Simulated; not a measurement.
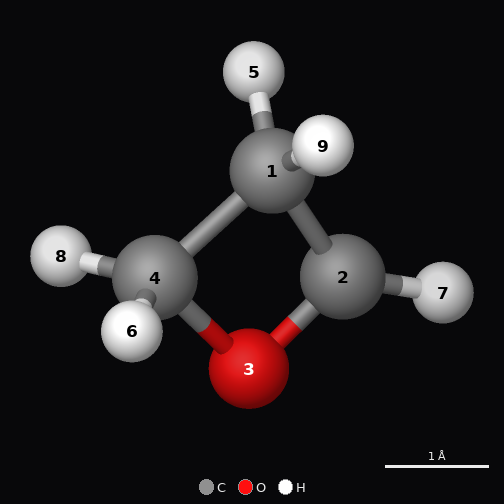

The view is orthographic, and the bar gives the scale. The species has charge +1 and is a spin singlet. Computed geometry: PBE-D4/def2-SVP optimisation. No frequency run is at hand to confirm it as a minimum.

Reconstruct the coordinates (Å) as seen: x to the right, y up, z towards the viewer, origin at the mean of the atomic positions.

```xyz
9
C3H5O
C    0.24   0.71   0.23
C    0.92  -0.32  -0.57
O    0.01  -1.22  -0.58
C   -0.91  -0.33   0.25
H    0.06   1.67  -0.30
H   -1.13  -0.86   1.20
H    1.90  -0.48  -1.07
H   -1.82  -0.12  -0.34
H    0.73   0.95   1.20
```

Time and hardware: a run of the calculation behind this (9 atoms in its input) needed 43 s of wall time on 2 threads of Intel Xeon Platinum 8259CL. The host was shared with other jobs. The program was a development build.
